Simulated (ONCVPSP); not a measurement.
Run report: C, pseudopotential generation

System: carbon (C, Z = 6), core none, reference valence 1s2 2s2 2p2, valence charge 6.
Method: ONCV potential, PW91, scalar-relativistic, made with ONCVPSP 4.0.1.

### Input file
```
# ATOM AND REFERENCE CONFIGURATION
# atsym  z   nc   nv     iexc    psfile
  C 6.00    0    3  -109134      upf
#
#   n    l    f
    1    0    2.00
    2    0    2.00
    2    1    2.00
#
# PSEUDOPOTENTIAL AND OPTIMIZATION
# lmax
    2
#
#   l,   rc,      ep,       ncon, nbas, qcut
    0    0.40    0.00    4    9   34.10
    1    2.35    0.00    4    9    4.60
    2    1.90    0.03    4    7    5.60
#
# LOCAL POTENTIAL
# lloc, lpopt,  rc(5),   dvloc0
    4    3    0.35    9.00
#
# VANDERBILT-KLEINMAN-BYLANDER PROJECTORs
# l, nproj, debl
    0    2    2.30
    1    2    1.60
    2    1    0.60
#
# MODEL CORE CHARGE
# icmod, fcfact, rcfact
    0    0.00    0.00
#
# LOG DERIVATIVE ANALYSIS
# epsh1, epsh2, depsh
  -12.00    5.00    0.04
#
# OUTPUT GRID
# rlmax, drl
    6.00    0.01
#
# TEST CONFIGURATIONS
# ncnf
    4
# nvcnf
#   n    l    f
    3
    1    0    2.00
    2    0    2.00
    2    1    1.00
#
    3
    1    0    2.00
    2    0    2.00
    2    1    0.00
#
    3
    1    0    2.00
    2    0    1.00
    2    1    0.00
#
    3
    1    0    2.00
    2    0    1.00
    2    1    3.00
#
```

Hardware: 1 CPU thread, shared host.

Run as:
```bash
oncvpsp.x < C.dat > C.out
```

### The program's output (extracts)
```
ONCVPSP  (Optimized Norm-Conservinng Vanderbilt PSeudopotential)
scalar-relativistic version 4.0.1

#   n    l    f        energy (Ha)
    1    0    2.00    -1.0058460E+01
    2    0    2.00    -5.0701518E-01
    2    1    2.00    -1.9634275E-01

Reference configufation results
  iterations    23
  all-electron total energy (Ha)   -3.77971084D+01

Begin loop to  construct optimized pseudo wave functions
and semi-local pseudopoentials for all angular momenta

Calculating optimized projector #   1

 for l=   0

    Fraction of norm inside rc  0.818292
    Optimizing pswf for qcut=  34.11 a_B^-1,  ecut= 581.80 Ha
    Residual kinetic energy error=  2.66D-07 Ha

    Energy error per electron        Cutoff
         Ha          eV             Ha
         0.01000     0.27211      308.67
         0.00100     0.02721      389.57
         0.00010     0.00272      455.08
         0.00001     0.00027      509.79

Calculating optimized projector #   2

 for l=   0

    Fraction of norm inside rc  0.023422
    Optimizing pswf for qcut=  34.11 a_B^-1,  ecut= 581.80 Ha
    Residual kinetic energy error=  5.14D-08 Ha

    Energy error per electron        Cutoff
         Ha          eV             Ha
         0.01000     0.27211      198.37
         0.00100     0.02721      301.07
         0.00010     0.00272      388.59
         0.00001     0.00027      462.29

   Wellstate for l =  1  n =  4
     eigenvalue =   1.4037
     asymptotic potential =   1.9037
     half-point radius =  4.3674

Calculating optimized projector #   1

 for l=   1

    Fraction of norm inside rc  0.767385
    Optimizing pswf for qcut=   4.60 a_B^-1,  ecut=  10.57 Ha
    Residual kinetic energy error=  1.23D-04 Ha

    Energy error per electron        Cutoff
         Ha          eV             Ha
         0.01000     0.27211        6.76
         0.00100     0.02721        8.81
         0.00010     0.00272       12.00
         0.00001     0.00027       45.53

Calculating optimized projector #   2

 for l=   1

    Fraction of norm inside rc  0.250636
    Optimizing pswf for qcut=   4.60 a_B^-1,  ecut=  10.57 Ha
    Residual kinetic energy error=  2.36D-03 Ha

    Energy error per electron        Cutoff
         Ha          eV             Ha
         0.01000     0.27211        8.89
         0.00100     0.02721       12.48
         0.00010     0.00272       55.55
         0.00001     0.00027       64.66

   Wellstate for l =  2  n =  3
     eigenvalue =   0.0300
     asymptotic potential =   0.5300
     half-point radius = 60.6004

Calculating optimized projector #   1

 for l=   2

    Fraction of norm inside rc  0.000031
    Optimizing pswf for qcut=   5.59 a_B^-1,  ecut=  15.65 Ha
    Residual kinetic energy error=  2.66D-07 Ha

    Energy error per electron        Cutoff
         Ha          eV             Ha
         0.01000     0.27211        0.01
         0.00100     0.02721        0.09
         0.00010     0.00272        0.31
         0.00001     0.00027        1.43

Construct Vanderbilt / Kleinmman-Bylander projectors

B matrix Hermiticity error, ll=   0
   1   2    1.1555E-03

  Orthonormal projector coefficients -4.9382E+01 -1.2183E+01

B matrix Hermiticity error, ll=   1
   1   2   -2.9945E-05

  Orthonormal projector coefficients -7.9558E+00 -1.0481E+00

Pseudoatom total energy  -37.320927

Diagnostic tests using Vanderbilt-Kleinman-Bylander pseudopotentials
  1 or more projectors used as specified by nproj input data

   l    rcore       rmatch      e in        delta e   norm test  slope test

   0   0.4015457   0.4137375 -10.0584603  -0.0002244   1.0002703   1.0003089
   0   0.4015457   0.4137375  -0.5070152   0.0000431   1.0001412   1.0001747

   1   2.3590509   2.4306768  -0.1963427  -0.0000008   1.0000508   1.0000535
   1   2.3590509   2.4306768   1.4036572   0.0000094   0.9999389   0.9999389

   2   1.9019978   1.9597466   0.0300000   0.0000032   1.0000005   1.0000005

 Testing for bound ghosts
   n   l    E NL Schr. Eq   E Basis Diag.   E Cutoff

   1   0      -10.058685      -10.047581   2161.23
   2   0       -0.506972        3.374029   2161.23

   2   1       -0.196344       -0.195597     70.96

 Testing for highly-localized positive-energy ghosts
       l    <radius>/rc     E Basis Diag.   E Cutoff

       1        0.841342        0.733257     70.96  WARNING - GHOST(+)

       2        0.345968        1.301150     49.83  WARNING - GHOST(+)

Test configuration 0

   n   l     f        eae           eps        diff
   1   0  2.0000  -10.05846025  -10.05868460   -2.24D-04
   2   0  2.0000   -0.50701518   -0.50697205    4.31D-05
   2   1  2.0000   -0.19634275   -0.19634356   -8.08D-07

    Total energies and differences
      AE_ref= -3.77971084D+01  AE_tst= -3.77971084D+01  dif=  0.00D+00
      PS_ref= -3.73209274D+01  PS_tst= -3.73209274D+01  dif=  8.53D-14
      PSP excitation error= -8.53D-14

Test configuration 1

   n   l     f        eae           eps        diff
   1   0  2.0000  -10.61145584  -10.57949528    3.20D-02
   2   0  2.0000   -0.94875993   -0.94411901    4.64D-03
   2   1  1.0000   -0.62764598   -0.61764710    1.00D-02

    Total energies and differences
      AE_ref= -3.77971084D+01  AE_tst= -3.73955122D+01  dif=  4.02D-01
      PS_ref= -3.73209274D+01  PS_tst= -3.69230622D+01  dif=  3.98D-01
      PSP excitation error=  3.73D-03

Test configuration 2

   n   l     f        eae           eps        diff
   1   0  2.0000  -11.35285218  -11.23740145    1.15D-01
   2   0  2.0000   -1.48623665   -1.46289182    2.33D-02

    Total energies and differences
      AE_ref= -3.77971084D+01  AE_tst= -3.65049971D+01  dif=  1.29D+00
      PS_ref= -3.73209274D+01  PS_tst= -3.60567347D+01  dif=  1.26D+00
      PSP excitation error=  2.79D-02

Test configuration 3

   n   l     f        eae           eps        diff
   1   0  2.0000  -12.21088294  -12.08491670    1.26D-01
   2   0  1.0000   -2.06397957   -2.03465416    2.93D-02

    Total energies and differences
      AE_ref= -3.77971084D+01  AE_tst= -3.47315874D+01  dif=  3.07D+00
      PS_ref= -3.73209274D+01  PS_tst= -3.43097003D+01  dif=  3.01D+00
      PSP excitation error=  5.43D-02

Test configuration 4

   n   l     f        eae           eps        diff
   1   0  2.0000  -10.09290616  -10.14222111   -4.93D-02
   2   0  1.0000   -0.52333717   -0.52832946   -4.99D-03
   2   1  3.0000   -0.21184172   -0.21424103   -2.40D-03

    Total energies and differences
      AE_ref= -3.77971084D+01  AE_tst= -3.74860017D+01  dif=  3.11D-01
      PS_ref= -3.73209274D+01  PS_tst= -3.70085341D+01  dif=  3.12D-01
      PSP excitation error= -1.29D-03
```

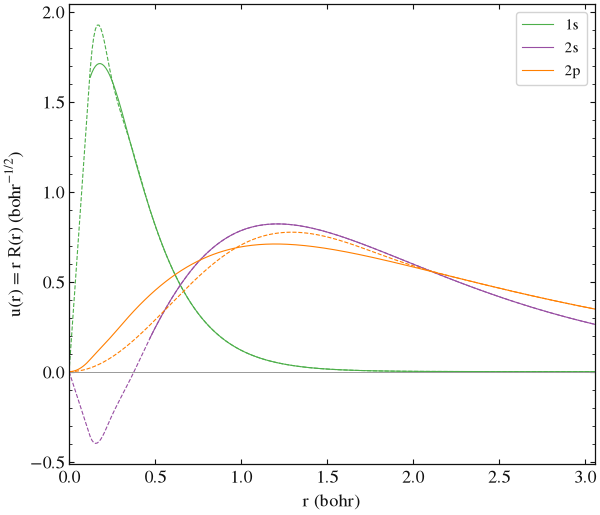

Fig. 1: Partial waves u(r) = r R(r), all-electron (solid) and pseudo (dashed). The innermost oscillations of some all-electron curves aren't drawn. Reference configuration 1s2 2s2 2p2.

- Matching radii: 1s at 0.40 bohr; 2s at 0.40 bohr; 2p at 2.35 bohr. The curves merge smoothly, so the plot gives these only roughly.
- Nodes of the pseudo-waves: 1s has no node; 2s has a node at about 0.4 bohr; 2p has no node. A node in 2s is expected, since a lower shell of the same l is also in the valence and the two must stay orthogonal.
- Cutoffs needed: 390 Ha (loose) and 455 Ha (tight), as the cutoffs at which the residual kinetic energy of the hardest occupied pseudo-wave falls to 1 and 0.1 mHa per electron.

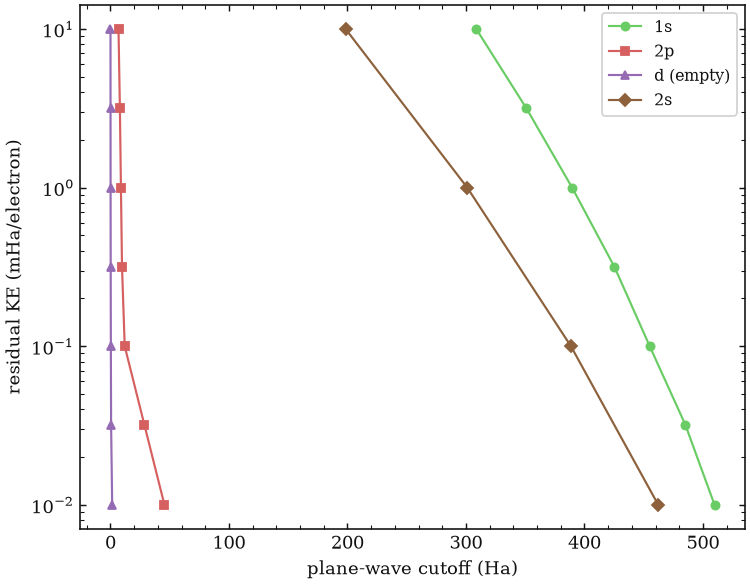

Fig. 2: Residual kinetic energy of the pseudo-waves (the first of each channel, and further valence shells) beyond the plane-wave cutoff, as the generator prints it.

- Hardest wave at 1 mHa per electron: 1s, with rc = 0.40 bohr and qcut = 34.1 1/bohr. The optimisation minimises, but can't always remove, the kinetic energy above qcut²/2 = 581.4 Ha, and a larger rc would as a rule soften the wave at some cost in transferability.
- Cutoffs for 1 mHa per electron: 1s: 390 Ha; 2s: 301 Ha; 2p: 8.8 Ha; d (empty): 0.1 Ha.
- Cutoffs for the occupied states: 390 Ha for 1 mHa and 455 Ha for 0.1 mHa per electron. The first is set by 1s.

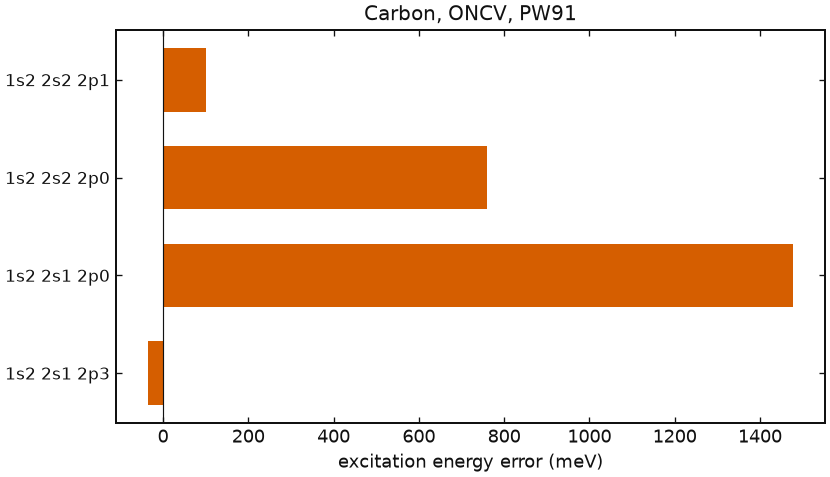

Fig. 3: Errors, all-electron minus pseudo, of the energies of valence configurations relative to the unpolarised reference 1s2 2s2 2p2.

- Worst configuration: 1s2 2s1 2p0 (charge +3): the error is +1478 meV on an all-electron energy of +83.42 eV relative to the reference, or 1.8 %.
- Configurations within 10 meV and within 50 meV: 0 and 1 of 4.
- Errors in meV: 1s2 2s2 2p1: +101; 1s2 2s2 2p0: +759; 1s2 2s1 2p0: +1478; 1s2 2s1 2p3: -35.

### Key numbers

- outcome: generated
- cutoffs needed: 390 Ha and 455 Ha (the cutoffs at which the residual kinetic energy of the hardest occupied pseudo-wave falls to 1 and 0.1 mHa per electron)
- ghost test: no bound ghost flagged; GHOST(+) flagged for p at 20.0 eV, d at 35.4 eV
- largest excitation error: +1478 meV (all-electron minus pseudo) for 1s2 2s1 2p0, out of 4 test configurations
- range over which the phases arctan(r R′/R) at the test radius agree within 0.05 rad (a looser test near the poles than one of phase shifts): s: over the whole range computed; p: up to about 0.2 Ha; d: up to about 1.2 Ha; f: not judged, local potential alone
- wall time: 3.7 s

### Notes

An excitation error of 1478 meV in its own tests makes this a poorly transferable potential.
